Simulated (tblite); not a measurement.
**Run report: C8H9B, geometry relaxation (part 1 of 2)**

C8H9B, computed with GFN2-xTB geometry optimisation, gas phase (tblite 0.8.0).

It belongs to a series of runs on one base structure; here: H on C replaced by vinyl.

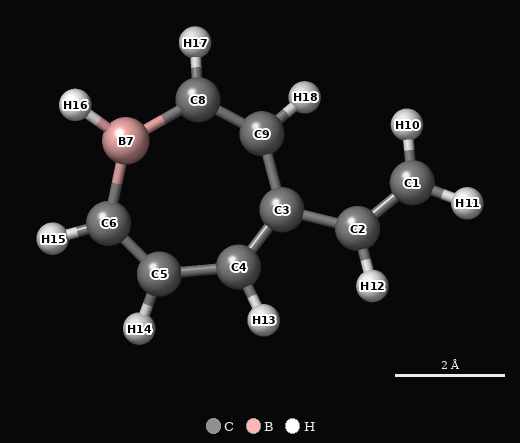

The starting structure (ball-and-stick view, seen on its broad side; atoms are numbered from 1 in the order of the input). Bond lengths as drawn: B–C 1.58 Å, B–H 1.18 Å, C–C 1.32 to 1.47 Å and C–H 1.07 to 1.10 Å.

**Key numbers**

| quantity | value |
| --- | --- |
| outcome | converged |
| total energy | −621.8270 eV |
| hardware | 1 CPU thread, shared host |
| wall time | 2.3 s |
| peak memory | 0.18 GiB |

**Input file**
```
{"job": {"kind": "relax", "xc": "GFN2-xTB", "basis": "xTB"}, "charge": 0, "multiplicity": 1}
C      2.850100     1.079800    -0.467900
C      2.148700    -0.000600    -0.200300
C      0.711000    -0.082000    -0.127000
C      0.273400    -1.300400     0.164600
C     -1.078200    -1.841500     0.346400
C     -2.230300    -1.201300     0.500400
B     -2.351200     0.375600     0.549100
C     -1.365800     1.402500    -0.135600
C     -0.080400     1.117400    -0.391400
H      2.423400     2.047800    -0.677900
H      3.936600     1.019300    -0.486800
H      2.740900    -0.908600     0.005400
H      1.023300    -2.078300     0.343100
H     -1.155200    -2.931100     0.324000
H     -3.133900    -1.770500     0.611500
H     -3.394700     0.789500     0.916100
H     -1.755700     2.360900    -0.415600
H      0.429200     1.927800    -0.869600
```

The first line tells a small driver script what to run in tblite; the rest is the geometry in Å.

Run as:
```bash
OMP_NUM_THREADS=1 python <driver script> task.json out
```

**What the program printed**
```
step      E/eV     max force
  0    -621.37028    3.653
  1    -621.62319    1.308
  2    -621.68709    0.721
  3    -621.73200    0.519
  4    -621.75635    0.413
  5    -621.76936    0.279
  6    -621.77712    0.238
  7    -621.78208    0.157
  8    -621.78521    0.148
  9    -621.78777    0.102
 10    -621.78932    0.101
 11    -621.79035    0.101
 12    -621.79123    0.091
 13    -621.79218    0.073
 14    -621.79305    0.065
 15    -621.79371    0.050
 16    -621.79414    0.046
 17    -621.79446    0.044
 18    -621.79477    0.040
 19    -621.79511    0.044
 20    -621.79549    0.053
 21    -621.79601    0.061
 22    -621.79673    0.094
 23    -621.79763    0.100
 24    -621.79858    0.070
 25    -621.79956    0.084
 26    -621.80076    0.094
 27    -621.80237    0.112
 28    -621.80398    0.104
 29    -621.80501    0.067
 30    -621.80568    0.055
 31    -621.80632    0.067
 32    -621.80712    0.084
 33    -621.80796    0.084
 34    -621.80862    0.056
 35    -621.80911    0.046
 36    -621.80955    0.056
 37    -621.81002    0.060
 38    -621.81044    0.044
 39    -621.81081    0.045
 40    -621.81121    0.048
 41    -621.81162    0.051
 42    -621.81198    0.043
 43    -621.81228    0.043
 44    -621.81257    0.051
 45    -621.81293    0.055
 46    -621.81337    0.052
 47    -621.81384    0.048
 48    -621.81423    0.046
 49    -621.81471    0.059
 50    -621.81523    0.058
 51    -621.81567    0.045
 52    -621.81596    0.041
 53    -621.81618    0.041
 54    -621.81643    0.043
 55    -621.81675    0.046
 56    -621.81705    0.042
 57    -621.81731    0.042
 58    -621.81754    0.037
 59    -621.81791    0.045
 60    -621.81825    0.051
 61    -621.81871    0.048
 62    -621.81900    0.031
 63    -621.81918    0.026
 64    -621.81930    0.024
 65    -621.81945    0.024
 66    -621.81961    0.027
 67    -621.81976    0.025
 68    -621.81987    0.030
 69    -621.81997    0.030
 70    -621.82007    0.022
 71    -621.82017    0.025
 72    -621.82023    0.020
 73    -621.82028    0.019
 74    -621.82035    0.019
 75    -621.82041    0.017
 76    -621.82047    0.023
 77    -621.82052    0.022
 78    -621.82057    0.021
 79    -621.82064    0.020
 80    -621.82072    0.018
 81    -621.82080    0.020
 82    -621.82087    0.022
 83    -621.82096    0.024
 84    -621.82109    0.029
 85    -621.82125    0.033
 86    -621.82140    0.032
 87    -621.82152    0.028
 88    -621.82163    0.028
 89    -621.82176    0.029
 90    -621.82202    0.038
 91    -621.82233    0.057
 92    -621.82280    0.068
 93    -621.82337    0.058
 94    -621.82406    0.054
 95    -621.82469    0.058
 96    -621.82514    0.056
 97    -621.82539    0.051
 98    -621.82573    0.053
 99    -621.82597    0.057
100    -621.82624    0.031
101    -621.82637    0.034
102    -621.82657    0.028
103    -621.82672    0.035
104    -621.82682    0.018
105    -621.82687    0.015
106    -621.82690    0.013
107    -621.82693    0.017
108    -621.82696    0.011
109    -621.82699    0.011
110    -621.82700    0.006
```

**Trajectory as extended XYZ (Å, eV, eV/Å), 27 of the 111 frames kept, from step=0 to step=110**
```
18
Properties=species:S:1:pos:R:3:forces:R:3 step=0 energy=-621.37028
C     2.8501    1.0798   -0.4679    1.0180   0.7020  -0.1940
C     2.1487   -0.0006   -0.2003    0.8010  -0.2840   0.0390
C     0.7110   -0.0820   -0.1270   -0.2920   1.7830  -0.2750
C     0.2734   -1.3004    0.1646   -2.2040  -2.7170   1.0510
C    -1.0782   -1.8415    0.3464    1.6600  -0.6550  -0.6380
C    -2.2303   -1.2013    0.5004   -0.3270   2.6720   0.1290
B    -2.3512    0.3756    0.5491   -0.3700  -0.1400  -0.5960
C    -1.3658    1.4025   -0.1356   -0.9600  -2.1330   1.1140
C    -0.0804    1.1174   -0.3914    0.4490  -0.2700  -0.2570
H     2.4234    2.0478   -0.6779    0.0950  -0.0760   0.0170
H     3.9366    1.0193   -0.4868   -0.3100   0.1880  -0.0210
H     2.7409   -0.9086    0.0054   -0.6300   0.3270  -0.1040
H     1.0233   -2.0783    0.3431   -0.1400   0.2380  -0.2240
H    -1.1552   -2.9311    0.3240    0.4760   0.0510   0.0870
H    -3.1339   -1.7705    0.6115   -0.1650  -0.2210   0.0680
H    -3.3947    0.7895    0.9161    0.1220   0.0620   0.1000
H    -1.7557    2.3609   -0.4156    0.0450   0.3010  -0.0740
H     0.4292    1.9278   -0.8696    0.7320   0.1720  -0.2220
18
Properties=species:S:1:pos:R:3:forces:R:3 step=4 energy=-621.75635
C     2.8778    1.0949   -0.4725    0.1840   0.2810  -0.0690
C     2.1583    0.0190   -0.2052   -0.2140  -0.3330   0.1180
C     0.6941   -0.0782   -0.1173    0.1510   0.3660  -0.0960
C     0.2295   -1.3325    0.1960    0.0360  -0.1000  -0.0180
C    -1.0809   -1.8468    0.3202    0.3170   0.0060  -0.0060
C    -2.2214   -1.1346    0.4977   -0.1420  -0.1050  -0.0800
B    -2.3966    0.3760    0.5216   -0.0010   0.0230  -0.0600
C    -1.3864    1.3309   -0.1073    0.1880  -0.0540  -0.1370
C    -0.0796    1.1012   -0.4043    0.0780  -0.1660   0.0130
H     2.4332    2.0526   -0.6788    0.1450   0.0650  -0.0080
H     3.9527    1.0384   -0.4908    0.0000   0.1110  -0.0310
H     2.7032   -0.9016    0.0009   -0.1980   0.0920  -0.0420
H     1.0148   -2.0740    0.3261   -0.1080  -0.0430  -0.0560
H    -1.1290   -2.9356    0.3344   -0.0060   0.1070   0.0500
H    -3.1079   -1.7512    0.6134   -0.0850   0.0520   0.0540
H    -3.4004    0.8013    0.9258   -0.2950   0.1720   0.1010
H    -1.7381    2.3223   -0.3983    0.0080  -0.1320   0.1080
H     0.4678    1.9243   -0.8734   -0.0570  -0.3410   0.1590
18
Properties=species:S:1:pos:R:3:forces:R:3 step=8 energy=-621.78521
C     2.8853    1.1030   -0.4742    0.0420   0.0740  -0.0090
C     2.1581    0.0266   -0.2038    0.0570   0.0100  -0.0150
C     0.7043   -0.0734   -0.1175   -0.0010  -0.1050   0.0100
C     0.2359   -1.3299    0.1926    0.0150  -0.0430  -0.0330
C    -1.0710   -1.8380    0.3185   -0.1330   0.0590   0.0260
C    -2.2255   -1.1347    0.4862   -0.0790   0.0130   0.0220
B    -2.4146    0.3778    0.5145   -0.0680  -0.0310   0.0310
C    -1.3821    1.3097   -0.1133   -0.1400   0.0150   0.0390
C    -0.0773    1.0820   -0.4037   -0.0330  -0.0090   0.0290
H     2.4529    2.0655   -0.6805    0.0500   0.0670  -0.0040
H     3.9596    1.0549   -0.4954    0.0310   0.0130  -0.0100
H     2.6789   -0.9001   -0.0025    0.0590  -0.0340   0.0000
H     1.0059   -2.0826    0.3156    0.0500  -0.0780  -0.0290
H    -1.1234   -2.9250    0.3438    0.0150   0.0520   0.0440
H    -3.1144   -1.7452    0.6201    0.0070  -0.0390  -0.0050
H    -3.4244    0.8202    0.9329    0.0660  -0.0050  -0.0680
H    -1.7324    2.3026   -0.3842    0.0180   0.0190  -0.0150
H     0.4755    1.8930   -0.8606    0.0440   0.0230  -0.0120
18
Properties=species:S:1:pos:R:3:forces:R:3 step=13 energy=-621.79218
C     2.8928    1.1122   -0.4746   -0.0080  -0.0170  -0.0020
C     2.1653    0.0313   -0.2078    0.0170   0.0270  -0.0160
C     0.7074   -0.0818   -0.1188    0.0340  -0.0070   0.0030
C     0.2367   -1.3392    0.1871    0.0110   0.0460  -0.0080
C    -1.0793   -1.8285    0.3224    0.0300  -0.0220   0.0280
C    -2.2396   -1.1338    0.4893    0.0560  -0.0080  -0.0100
B    -2.4275    0.3768    0.5130   -0.0010   0.0120  -0.0090
C    -1.3894    1.3055   -0.1104    0.0250  -0.0190   0.0030
C    -0.0822    1.0736   -0.3968    0.0270  -0.0130   0.0080
H     2.4704    2.0823   -0.6806    0.0230  -0.0420   0.0200
H     3.9695    1.0631   -0.4988   -0.0490  -0.0080   0.0080
H     2.6889   -0.8976   -0.0065    0.0240   0.0580  -0.0290
H     1.0049   -2.1002    0.3033   -0.0630   0.0100  -0.0360
H    -1.1247   -2.9135    0.3588   -0.0470  -0.0410   0.0310
H    -3.1197   -1.7561    0.6218   -0.0170  -0.0120   0.0130
H    -3.4303    0.8287    0.9234   -0.0480   0.0140  -0.0200
H    -1.7297    2.3014   -0.3834   -0.0020   0.0070  -0.0030
H     0.4777    1.8824   -0.8530   -0.0130   0.0160   0.0180
18
Properties=species:S:1:pos:R:3:forces:R:3 step=17 energy=-621.79446
C     2.8955    1.1149   -0.4753   -0.0070   0.0110  -0.0040
C     2.1683    0.0342   -0.2124   -0.0060  -0.0160   0.0040
C     0.7113   -0.0841   -0.1193   -0.0140   0.0180   0.0000
C     0.2354   -1.3398    0.1849   -0.0040  -0.0190  -0.0060
C    -1.0800   -1.8296    0.3289   -0.0040   0.0050   0.0140
C    -2.2408   -1.1344    0.4922   -0.0100   0.0010   0.0000
B    -2.4332    0.3774    0.5098    0.0050  -0.0120  -0.0010
C    -1.3882    1.3029   -0.1080   -0.0060  -0.0050  -0.0070
C    -0.0803    1.0708   -0.3922    0.0000   0.0210   0.0080
H     2.4794    2.0859   -0.6771   -0.0310   0.0300   0.0010
H     3.9705    1.0638   -0.4985    0.0140  -0.0150   0.0050
H     2.7025   -0.8871   -0.0141   -0.0060  -0.0400  -0.0130
H     0.9954   -2.1078    0.2900    0.0270  -0.0040  -0.0170
H    -1.1333   -2.9153    0.3727    0.0090   0.0100   0.0160
H    -3.1197   -1.7612    0.6241    0.0070   0.0310   0.0190
H    -3.4401    0.8331    0.9125    0.0000  -0.0180  -0.0400
H    -1.7273    2.2996   -0.3839    0.0110  -0.0160   0.0100
H     0.4761    1.8830   -0.8460    0.0150   0.0160   0.0120
18
Properties=species:S:1:pos:R:3:forces:R:3 step=21 energy=-621.79601
C     2.8943    1.1183   -0.4762   -0.0030  -0.0280   0.0200
C     2.1699    0.0337   -0.2154   -0.0100   0.0060  -0.0180
C     0.7121   -0.0838   -0.1190    0.0100  -0.0240  -0.0060
C     0.2351   -1.3418    0.1808    0.0110   0.0040   0.0040
C    -1.0796   -1.8299    0.3378   -0.0030   0.0090  -0.0270
C    -2.2410   -1.1339    0.4945    0.0220  -0.0010   0.0360
B    -2.4352    0.3753    0.5056    0.0060   0.0230  -0.0430
C    -1.3877    1.2992   -0.1082    0.0240   0.0290   0.0100
C    -0.0773    1.0740   -0.3861    0.0130  -0.0280   0.0040
H     2.4771    2.0926   -0.6726    0.0180  -0.0550   0.0200
H     3.9702    1.0601   -0.4968   -0.0260   0.0330  -0.0140
H     2.7074   -0.8896   -0.0254   -0.0440   0.0180  -0.0160
H     0.9954   -2.1122    0.2741    0.0080   0.0190  -0.0070
H    -1.1368   -2.9149    0.3884    0.0330   0.0020   0.0130
H    -3.1201   -1.7558    0.6335   -0.0210  -0.0240   0.0200
H    -3.4485    0.8302    0.8906   -0.0070  -0.0080  -0.0220
H    -1.7237    2.2957   -0.3814   -0.0250   0.0360  -0.0050
H     0.4794    1.8894   -0.8358   -0.0050  -0.0110   0.0310
18
Properties=species:S:1:pos:R:3:forces:R:3 step=25 energy=-621.79956
C     2.8910    1.1184   -0.4721    0.0180  -0.0110  -0.0040
C     2.1682    0.0300   -0.2283    0.0050  -0.0190  -0.0140
C     0.7137   -0.0881   -0.1215   -0.0210   0.0370  -0.0210
C     0.2362   -1.3473    0.1710   -0.0140   0.0110  -0.0200
C    -1.0774   -1.8294    0.3523    0.0050  -0.0150   0.0450
C    -2.2391   -1.1325    0.5122    0.0160  -0.0160  -0.0330
B    -2.4388    0.3750    0.4809   -0.0420  -0.0260   0.0050
C    -1.3814    1.3018   -0.1066   -0.0660   0.0200  -0.0060
C    -0.0685    1.0765   -0.3696   -0.0510   0.0300   0.0030
H     2.4743    2.0941   -0.6543   -0.0010  -0.0080   0.0260
H     3.9654    1.0619   -0.4977    0.0280   0.0210  -0.0170
H     2.7044   -0.8957   -0.0588    0.0060  -0.0340   0.0020
H     1.0006   -2.1173    0.2333   -0.0420  -0.0030   0.0330
H    -1.1317   -2.9121    0.4312    0.0200  -0.0330  -0.0200
H    -3.1229   -1.7482    0.6655    0.0760  -0.0220   0.0290
H    -3.4706    0.8198    0.8259   -0.0050   0.0310  -0.0170
H    -1.7208    2.2983   -0.3763    0.0280   0.0490  -0.0010
H     0.4886    1.9013   -0.7986    0.0410  -0.0110   0.0110
18
Properties=species:S:1:pos:R:3:forces:R:3 step=30 energy=-621.80568
C     2.8912    1.1124   -0.4665    0.0020   0.0070  -0.0190
C     2.1654    0.0185   -0.2562    0.0080   0.0190   0.0040
C     0.7081   -0.0876   -0.1323    0.0290  -0.0180   0.0060
C     0.2336   -1.3515    0.1491    0.0090   0.0140   0.0130
C    -1.0689   -1.8338    0.3873   -0.0120   0.0240  -0.0330
C    -2.2303   -1.1325    0.5348   -0.0120   0.0090   0.0000
B    -2.4565    0.3701    0.4330    0.0070   0.0090  -0.0330
C    -1.3878    1.3140   -0.1091    0.0200  -0.0200  -0.0350
C    -0.0672    1.0893   -0.3404    0.0220  -0.0210  -0.0080
H     2.4683    2.0921   -0.6103    0.0120   0.0030   0.0260
H     3.9669    1.0714   -0.5064   -0.0160  -0.0490  -0.0060
H     2.6956   -0.9177   -0.1190   -0.0170   0.0180  -0.0220
H     0.9956   -2.1251    0.1762   -0.0060  -0.0020   0.0430
H    -1.1133   -2.9156    0.4989   -0.0120   0.0300  -0.0070
H    -3.1027   -1.7480    0.7352    0.0110  -0.0430   0.0300
H    -3.5126    0.8103    0.7061    0.0020  -0.0150  -0.0020
H    -1.7084    2.3214   -0.3649   -0.0030   0.0000   0.0370
H     0.5141    1.9186   -0.7270   -0.0430   0.0340   0.0050
18
Properties=species:S:1:pos:R:3:forces:R:3 step=34 energy=-621.80862
C     2.8927    1.1118   -0.4691    0.0020  -0.0110   0.0360
C     2.1656    0.0174   -0.2666   -0.0050  -0.0030  -0.0150
C     0.7100   -0.0875   -0.1362   -0.0030   0.0170  -0.0110
C     0.2336   -1.3509    0.1436    0.0070   0.0150  -0.0090
C    -1.0675   -1.8288    0.3935    0.0060   0.0040   0.0010
C    -2.2310   -1.1314    0.5416   -0.0080  -0.0150  -0.0010
B    -2.4648    0.3680    0.4043   -0.0260  -0.0470  -0.0070
C    -1.3879    1.3130   -0.1199   -0.0210  -0.0100   0.0500
C    -0.0634    1.0922   -0.3322   -0.0240   0.0140  -0.0180
H     2.4693    2.0958   -0.5844    0.0510  -0.0220   0.0070
H     3.9677    1.0607   -0.5132   -0.0190  -0.0040  -0.0260
H     2.6892   -0.9247   -0.1498    0.0170   0.0200  -0.0220
H     0.9908   -2.1291    0.1689    0.0150   0.0170   0.0340
H    -1.1089   -2.9083    0.5227   -0.0080   0.0090  -0.0060
H    -3.0878   -1.7593    0.7733   -0.0190   0.0420   0.0010
H    -3.5290    0.8036    0.6568    0.0230  -0.0080  -0.0140
H    -1.7014    2.3295   -0.3486   -0.0010  -0.0220  -0.0050
H     0.5139    1.9342   -0.6963    0.0130   0.0040   0.0040
18
Properties=species:S:1:pos:R:3:forces:R:3 step=38 energy=-621.81044
C     2.8940    1.1089   -0.4627    0.0190   0.0070  -0.0170
C     2.1632    0.0143   -0.2815    0.0040   0.0050  -0.0050
C     0.7089   -0.0851   -0.1429   -0.0090  -0.0110  -0.0050
C     0.2336   -1.3494    0.1350   -0.0220  -0.0030   0.0130
C    -1.0642   -1.8255    0.4045   -0.0080  -0.0180   0.0140
C    -2.2309   -1.1329    0.5506   -0.0030   0.0060  -0.0110
B    -2.4753    0.3586    0.3750    0.0270   0.0300   0.0180
C    -1.3902    1.3112   -0.1177    0.0100   0.0070  -0.0220
C    -0.0629    1.0980   -0.3230    0.0090  -0.0080   0.0260
H     2.4790    2.0967   -0.5578    0.0090   0.0300   0.0150
H     3.9664    1.0529   -0.5242    0.0400  -0.0130  -0.0070
H     2.6875   -0.9294   -0.1880   -0.0010  -0.0110  -0.0200
H     0.9913   -2.1280    0.1583   -0.0030   0.0300   0.0190
H    -1.1043   -2.9019    0.5520    0.0180  -0.0220   0.0000
H    -3.0822   -1.7559    0.8110   -0.0160   0.0050  -0.0160
H    -3.5447    0.7938    0.5968   -0.0200  -0.0110  -0.0100
H    -1.6971    2.3314   -0.3360   -0.0380  -0.0030   0.0110
H     0.5192    1.9485   -0.6613   -0.0170  -0.0190  -0.0020
18
Properties=species:S:1:pos:R:3:forces:R:3 step=42 energy=-621.81198
C     2.9007    1.1078   -0.4615   -0.0010  -0.0040  -0.0220
C     2.1630    0.0143   -0.2945    0.0070   0.0090  -0.0090
C     0.7074   -0.0842   -0.1482    0.0210   0.0120   0.0350
C     0.2296   -1.3470    0.1332    0.0240   0.0120   0.0270
C    -1.0648   -1.8259    0.4144    0.0030   0.0030  -0.0020
C    -2.2328   -1.1340    0.5541    0.0020  -0.0020   0.0180
B    -2.4796    0.3549    0.3585   -0.0250  -0.0160   0.0080
C    -1.3920    1.3104   -0.1187   -0.0130   0.0060   0.0100
C    -0.0627    1.1011   -0.3132   -0.0070   0.0120  -0.0140
H     2.4942    2.1029   -0.5332    0.0190  -0.0260   0.0170
H     3.9735    1.0418   -0.5363   -0.0230  -0.0010   0.0050
H     2.6863   -0.9330   -0.2223   -0.0300   0.0070  -0.0240
H     0.9917   -2.1196    0.1625    0.0030  -0.0270   0.0000
H    -1.0978   -2.9017    0.5707    0.0010  -0.0040   0.0120
H    -3.0828   -1.7518    0.8323   -0.0020  -0.0050  -0.0380
H    -3.5580    0.7834    0.5528    0.0020  -0.0080  -0.0020
H    -1.7038    2.3314   -0.3237   -0.0010   0.0180  -0.0070
H     0.5189    1.9555   -0.6384    0.0200   0.0130  -0.0130
18
Properties=species:S:1:pos:R:3:forces:R:3 step=47 energy=-621.81384
C     2.9082    1.1030   -0.4666   -0.0060   0.0030   0.0390
C     2.1601    0.0155   -0.3103   -0.0090  -0.0030   0.0060
C     0.7063   -0.0763   -0.1416   -0.0100  -0.0200  -0.0200
C     0.2325   -1.3405    0.1455   -0.0120  -0.0010   0.0080
C    -1.0610   -1.8248    0.4265    0.0070   0.0170   0.0440
C    -2.2321   -1.1367    0.5606    0.0020   0.0130  -0.0340
B    -2.4856    0.3483    0.3449    0.0170   0.0240  -0.0050
C    -1.3971    1.3137   -0.1157    0.0210  -0.0010   0.0070
C    -0.0652    1.1100   -0.3065    0.0130  -0.0140   0.0380
H     2.5163    2.1046   -0.5000   -0.0160   0.0120  -0.0010
H     3.9790    1.0263   -0.5508   -0.0020  -0.0100  -0.0250
H     2.6736   -0.9381   -0.2698   -0.0100  -0.0120  -0.0180
H     0.9938   -2.1156    0.1750   -0.0010   0.0270  -0.0060
H    -1.0892   -2.9005    0.5892    0.0010   0.0190   0.0050
H    -3.0852   -1.7519    0.8346    0.0230  -0.0290  -0.0260
H    -3.5718    0.7680    0.5104   -0.0050  -0.0010   0.0080
H    -1.7133    2.3357   -0.3138    0.0160  -0.0120  -0.0130
H     0.5219    1.9657   -0.6233   -0.0270  -0.0120  -0.0080
18
Properties=species:S:1:pos:R:3:forces:R:3 step=51 energy=-621.81567
C     2.9127    1.0999   -0.4626   -0.0040   0.0020  -0.0010
C     2.1557    0.0158   -0.3231    0.0270  -0.0020  -0.0130
C     0.7043   -0.0719   -0.1362    0.0350   0.0000   0.0120
C     0.2350   -1.3347    0.1616    0.0020   0.0110  -0.0140
C    -1.0556   -1.8186    0.4481   -0.0190  -0.0050  -0.0300
C    -2.2319   -1.1363    0.5585   -0.0120   0.0040  -0.0050
B    -2.4894    0.3470    0.3351   -0.0230  -0.0080   0.0130
C    -1.3981    1.3166   -0.1084   -0.0130  -0.0070   0.0040
C    -0.0653    1.1154   -0.2931   -0.0060  -0.0110  -0.0120
H     2.5328    2.1081   -0.4713   -0.0140  -0.0360   0.0230
H     3.9816    1.0108   -0.5696   -0.0360   0.0060  -0.0100
H     2.6598   -0.9443   -0.3166    0.0020   0.0130  -0.0040
H     0.9959   -2.1095    0.1838    0.0170   0.0160   0.0100
H    -1.0831   -2.8936    0.6087    0.0060  -0.0110   0.0400
H    -3.0822   -1.7610    0.8205    0.0040   0.0100  -0.0170
H    -3.5838    0.7555    0.4798    0.0220   0.0130   0.0000
H    -1.7159    2.3365   -0.3111    0.0130   0.0120  -0.0010
H     0.5186    1.9706   -0.6159    0.0010  -0.0050   0.0080
```

Hardware used: one thread of Intel Xeon at 2.5 GHz. The machine was shared with other jobs.
